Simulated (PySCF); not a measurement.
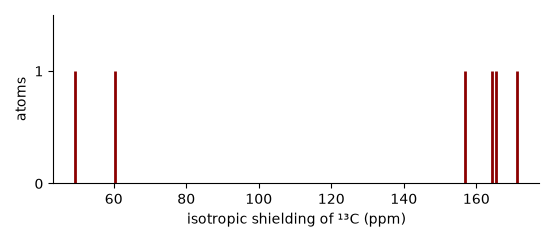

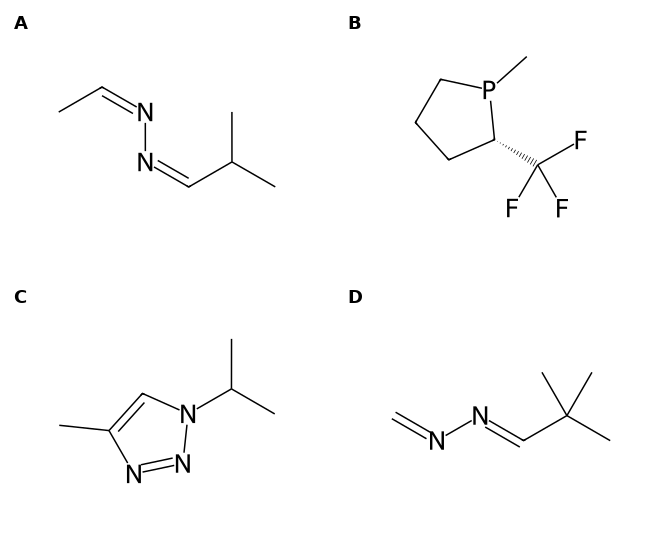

The sticks are computed shieldings of one of the molecules, for one fixed geometry (GFN2-xTB) with near-equal lines merged to their mean. Low shielding means a high chemical shift. Method: GIAO PBE0/pcSseg-1 NMR shielding, non-relativistic, gas phase (PySCF 2.14.0).

Match the spectrum to a structure.

A, `C/C=N\N=C/C(C)C`. Its 6 C atoms give lines at 49.4, 60.3, 156.9, 164.4, 165.3, 171.3 ppm.

The geometry is semi-empirical. Around P such bond lengths and angles can be off by a tenth of an ångström or more and by several degrees, and values that hang on the shape move with them.

Run times: 4 timed runs behind this (PBE0/pcSseg-1 NMR shielding; inputs of 20 atoms) took 94 s to 2.8 min of wall time each, on one thread (processor not recorded).
